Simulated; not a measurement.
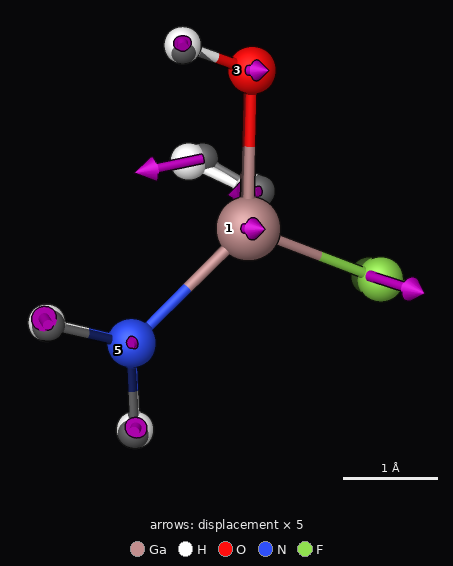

This is a relaxation of GaNH5OF. The starting structure is drawn faded, the final one solid; purple arrows show the displacements, magnified 5 times. The two geometries are superimposed by the best rigid fit.

The picture is a ball-and-stick view, seen from a free direction.

The run was meant to prepare an end point of a later path (reaction) calculation, from a guessed geometry; whether the relaxed structure still is that end point isn't judged here.

These are results of RKS PBE0-D4/def2-SVP, not measurements.

Input
```yaml
crystal:
  periodic: [false, false, false]
  atoms:
    - { symbol: Ga, position_ang: [-0.029467, 0.551737, -0.445855] }
    - { symbol: H, position_ang: [-0.062283, 0.169007, 2.297952] }
    - { symbol: O, position_ang: [1.528305, -0.284525, -0.585939] }
    - { symbol: H, position_ang: [1.501653, -1.090176, -1.110818] }
    - { symbol: "N", position_ang: [-1.609508, 0.013619, -1.112231] }
    - { symbol: H, position_ang: [-1.790083, -0.905862, -1.493254] }
    - { symbol: H, position_ang: [-2.456815, 0.547327, -0.969929] }
    - { symbol: F, position_ang: [0.034047, 2.094203, 0.328184] }
    - { symbol: H, position_ang: [-0.031949, 0.84207, 2.044291] }
basis:
  gaussian: { orbitals: def2-SVP }
hamiltonian:
  xc: pbe0
  dispersion: d4
relax:
  f_tol: 0.03
  max_steps: 50
```

Launched with:
```bash
dft run input.yaml --threads 2 --pin off --max-ram 3072MiB --backend cpu --events-out ev --progress --plain --runs-dir out
```

What did the optimiser do to the structure, and how much energy did it gain?

Over 7 accepted moves (8 points after the start) the energy falls by 1.52 kcal/mol. Largest force component: 1.7 eV/Å at the start, 0.0091 eV/Å at the end. The line search rejected the trial step at point 7 of the run, counted from 0. The forces were under the threshold at step 4 (counted from 0), but the run went on from there. The atom that moves furthest after the best rigid fit is F8 (0.18 Å). Largest moves by element: F 0.18 Å, H 0.16 Å, Ga 0.06 Å, O 0.06 Å, N 0.03 Å. Among the contacts that change: H2–H9 0.720 → 0.763 Å, Ga1–F8 1.727 → 1.751 Å.

Cost: the PBE0-D4/def2-SVP relaxation behind this (9 atoms in its input) took 57 s on 2 threads of Intel Xeon at 2.5 GHz (Skylake/Cascade Lake), with a peak memory of 0.23 GiB. The host was shared with other jobs. The program was a development build.
